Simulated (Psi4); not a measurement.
# B3LYP/6-31G(d) (Cartesian functions) run of C3H8O (1-propanol)

Aim: the vertical ionisation energy of C3H8O (1-propanol) at B3LYP/6-31G* (Cartesian functions), from 2 runs. 

The results are computed with Psi4 1.11.

2 further runs of the same task are left out: 2 set aside as unsound or not needed.

### Step 1. Starting point

C3H8O: 12 atoms, total charge 0, spin state singlet. As SMILES, `CCCO`. The shape is that of a PBE0-D4/def2-TZVP optimisation. This is one conformer, not always the lowest.

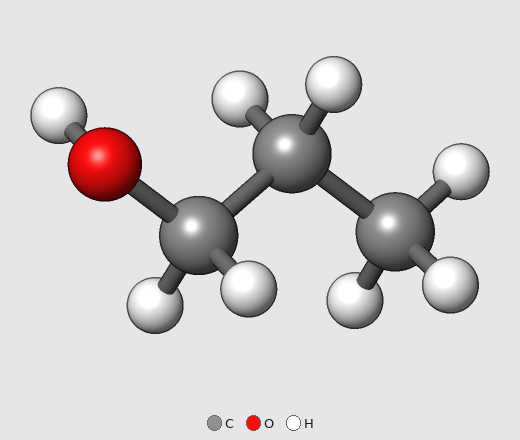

Viewed from a chosen angle; carbon grey, oxygen red, hydrogen white.

### Step 2. Energy and forces at B3LYP/6-31G(d) (Cartesian functions)

Input file input.dat:

```
memory 1.6 GB

molecule system {
  C     -0.969100     1.139200    -0.250500
  C     -0.161900     0.113800     0.526800
  C      0.802100    -0.651000    -0.358500
  O      1.602700    -1.571400     0.351900
  H     -1.556100     0.666100    -1.042600
  H     -1.662800     1.676100     0.399200
  H     -0.316500     1.879500    -0.721400
  H     -0.839700    -0.597900     1.015100
  H      0.408200     0.599300     1.325000
  H      0.247500    -1.152600    -1.166000
  H      1.500700     0.042600    -0.835000
  H      1.022000    -2.198800     0.790000
  units angstrom
  symmetry c1
  no_reorient
  no_com
}

set {
  basis 6-31G*
  puream false
  e_convergence 1e-09
  d_convergence 1e-08
  scf_type pk
  dft_radial_points 99
  dft_spherical_points 590
}

result, w = gradient("b3lyp", return_wfn=True)
oeprop(w, "DIPOLE", "WIBERG_LOWDIN_INDICES", "LOWDIN_CHARGES")
print_variables()
```

Command:

```sh
$ psi4 -n 1 input.dat output.dat
```

output.dat:

```text
[...]
  Running in c1 symmetry.
[...]
  Nuclear repulsion =  130.787040559122971
[...]
  Multiplicity = 1
[...]
  Nalpha       = 17
  Nbeta        = 17
[...]
    Number of basis functions: 76
[...]
   @RKS iter   1:  -194.00689284033410   -2.71647e-01   1.09803e-02 ADIIS/DIIS
[...]
   @RKS iter  11:  -194.34770288297102   -1.00329e-11   5.09395e-09 DIIS
[...]
    Orbital Energies [Eh]
    ---------------------
    Doubly Occupied:
       1A    -19.136238     2A    -10.222684     3A    -10.179996
       4A    -10.176945     5A     -1.014199     6A     -0.780066
       7A     -0.671794     8A     -0.597683     9A     -0.504003
      10A     -0.463494    11A     -0.421615    12A     -0.413630
      13A     -0.385153    14A     -0.353749    15A     -0.342266
      16A     -0.315145    17A     -0.260703
[...]
  @RKS Final Energy:  -194.34770288297102
   => Energetics <=
    Nuclear Repulsion Energy =            130.7870405591229712
    One-Electron Energy =                -521.5714098817925333
    Two-Electron Energy =                 219.0083126129605091
    DFT Exchange-Correlation Energy =     -22.5716461732619358
    Empirical Dispersion Energy =           0.0000000000000000
    VV10 Nonlocal Energy =                  0.0000000000000000
    Total Energy =                       -194.3477028829710207
[...]
  -Total Gradient:
     Atom            X                  Y                   Z
    ------   -----------------  -----------------  -----------------
       1        0.002776976419    -0.003207043756     0.001486142872
       2        0.000498832189    -0.000129864691    -0.003944056550
       3       -0.000189661498     0.000809564798     0.004111964592
       4       -0.011375693147    -0.001206112918    -0.000007851767
       5        0.001412831329     0.000784537674     0.001819204075
       6        0.001686746123    -0.001390420120    -0.001273350257
       7       -0.001143981765    -0.001734748444     0.001087103361
       8        0.001442872280     0.001406212429    -0.001311863314
       9       -0.000992724329    -0.000721793067    -0.001651008068
      10        0.001270307235     0.000631068235     0.002260190529
      11       -0.001376641746    -0.000712242727     0.000889275297
      12        0.005988826197     0.005472989251    -0.003467185102
[...]
 Multipole Moments:
 ------------------------------------------------------------------------------------
     Multipole            Electronic (a.u.)      Nuclear  (a.u.)        Total (a.u.)
 ------------------------------------------------------------------------------------
 L = 1.  Multiply by 2.5417464519 to convert [e a0] to [Debye]
 Dipole X            :        -18.9007546           18.2386917           -0.6620629
 Dipole Y            :         15.2146493          -15.2026577            0.0119916
 Dipole Z            :         -3.8999264            3.9425356            0.0426092
 Magnitude           :                                                    0.6635409
[...]
```

Run time: 14 s. Hardware: 1 thread of AMD EPYC 9R45 (Zen 5), shared host; peak memory 0.96 GiB.

### Step 3. The doublet cation: the energy at UB3LYP/6-31G(d) (Cartesian functions)

Input file c3h8o.in:

```
memory 1600 mb

molecule system {
  1 2
  C
  C 1 R2
  C 2 R3 1 A3
  O 3 R4 2 A4 1 D4
  H 1 R5 2 A5 3 D5
  H 1 R6 5 A6 2 D6
  H 1 R7 6 A7 5 D7
  H 2 R8 3 A8 4 D8
  H 2 R9 8 A9 3 D9
  H 3 R10 4 A10 2 D10
  H 3 R11 10 A11 4 D11
  H 4 R12 3 A12 11 D12

  R2 = 1.518951
  R3 = 1.515906
  A3 = 112.31324
  R4 = 1.411653
  A4 = 113.30997
  D4 = 177.53098
  R5 = 1.093533
  A5 = 111.33851
  D5 = 59.44255
  R6 = 1.0916
  A6 = 107.62485
  D6 = -122.37534
  R7 = 1.09347
  A7 = 107.61343
  D7 = 115.63152
  R8 = 1.097436
  A8 = 108.99142
  D8 = -60.67967
  R9 = 1.094462
  A9 = 106.55232
  D9 = -116.9784
  R10 = 1.100563
  A10 = 110.9693
  D10 = -124.00412
  R11 = 1.093698
  A11 = 106.93314
  D11 = 114.80115
  R12 = 0.960612
  A12 = 108.21045
  D12 = 179.75885
  symmetry c1
}

set globals {
  basis 6-31G*
  reference uks
  puream false
  e_convergence 1e-09
  d_convergence 1e-08
  scf_type pk
  dft_radial_points 99
  dft_spherical_points 590
  maxiter 200
}

e_tot, wfn = energy('b3lyp', return_wfn=True)
oeprop(wfn, 'MULLIKEN_CHARGES', 'DIPOLE', 'MAYER_INDICES', title='B3LYP')
print_variables()
```

Command:

```sh
$ psi4 c3h8o.in c3h8o.out -n 1
```

c3h8o.out:

```text
[...]
  Running in c1 symmetry.
[...]
  Nuclear repulsion =  130.787053446471106
[...]
  Multiplicity = 2
[...]
  Nalpha       = 17
  Nbeta        = 16
[...]
    Number of basis functions: 76
[...]
   @UKS iter   1:  -193.75550990301426   -2.02632e-02   8.53357e-03 ADIIS/DIIS
[...]
   @UKS iter  18:  -193.97943644749677   -1.76215e-12   3.81803e-09 DIIS
[...]
   @S^2 Observed:                7.534543824E-01
[...]
    Orbital Energies [Eh]
    ---------------------
    Alpha Occupied:
       1A    -19.529718     2A    -10.507001     3A    -10.429702
       4A    -10.376269     5A     -1.374871     6A     -1.034934
       7A     -0.930378     8A     -0.844065     9A     -0.803390
      10A     -0.735633    11A     -0.725035    12A     -0.669571
      13A     -0.629505    14A     -0.602892    15A     -0.588618
      16A     -0.563005    17A     -0.547740
    Alpha Virtual:
      18A     -0.170597    19A     -0.109087    20A     -0.084070
      21A     -0.072401    22A     -0.035114    23A     -0.022201
      24A     -0.016876    25A      0.004510    26A      0.008727
[...]
  @UKS Final Energy:  -193.97943644749677
   => Energetics <=
    Nuclear Repulsion Energy =            130.7870534464711056
    One-Electron Energy =                -512.5694123756842373
    Two-Electron Energy =                 210.0591535416596116
    DFT Exchange-Correlation Energy =     -22.2562310599432251
    Empirical Dispersion Energy =           0.0000000000000000
    VV10 Nonlocal Energy =                  0.0000000000000000
    Total Energy =                       -193.9794364474967665
[...]
 Multipole Moments:
 ------------------------------------------------------------------------------------
     Multipole            Electronic (a.u.)      Nuclear  (a.u.)        Total (a.u.)
 ------------------------------------------------------------------------------------
 L = 1.  Multiply by 2.5417464519 to convert [e a0] to [Debye]
 Dipole X            :          0.0758723           -0.6820214           -0.6061491
 Dipole Y            :         -1.9420498            1.8740003           -0.0680495
 Dipole Z            :          4.7553198           -4.3526724            0.4026474
 Magnitude           :                                                    0.7308710
[...]
  Mulliken Charges: (a.u.)
   Center  Symbol    Alpha    Beta     Spin     Total
       1     C     3.25846  3.21261  0.04584 -0.47107
       2     C     3.23388  3.10057  0.13332 -0.33445
       3     C     3.09241  3.02127  0.07114 -0.11368
       4     O     4.44750  3.82401  0.62349 -0.27151
       5     H     0.39791  0.39600  0.00191  0.20608
       6     H     0.39299  0.35396  0.03903  0.25305
       7     H     0.39345  0.39463 -0.00117  0.21192
       8     H     0.39050  0.39624 -0.00574  0.21326
       9     H     0.38266  0.36462  0.01804  0.25272
      10     H     0.40083  0.30544  0.09540  0.29373
      11     H     0.36304  0.36725 -0.00421  0.26971
[...]
```

Run time: 28 s. Hardware: 1 thread of AMD EPYC 9R45 (Zen 5), shared host; peak memory 0.96 GiB.

### Step 4. What came out

Level: B3LYP/6-31G* (Cartesian functions).

| quantity | value |
| --- | --- |
| singlet C3H8O: total energy | -194.34770 Eh |
| singlet C3H8O: dipole moment | 1.69 D |
| singlet C3H8O: HOMO energy | -7.09 eV |
| singlet C3H8O: LUMO energy | 2.16 eV |
| singlet C3H8O: HOMO–LUMO gap | 9.26 eV |
| singlet C3H8O: largest force on an atom | 0.588 eV/Å |
| doublet cation: total energy | -193.97944 Eh |
| doublet cation: HOMO energy (highest over α and β) | -14.86 eV |
| doublet cation: LUMO energy (lowest over α and β) | -12.82 eV |
| doublet cation: ⟨S²⟩ | 0.753 |
| vertical ionisation energy (to the doublet cation) | 10.021 eV |

**Reading.** The vertical ionisation energy comes to 10.02 eV (231 kcal/mol). The largest force (singlet C3H8O) is 0.59 eV/Å: the shape isn't a stationary point for this species at this level. The negative HOMO energy of the first species, 7.09 eV, lies 2.93 eV below that difference. Mulliken charges (doublet cation) run from -0.47 on C1 to +0.49 on H12; they depend strongly on the basis.
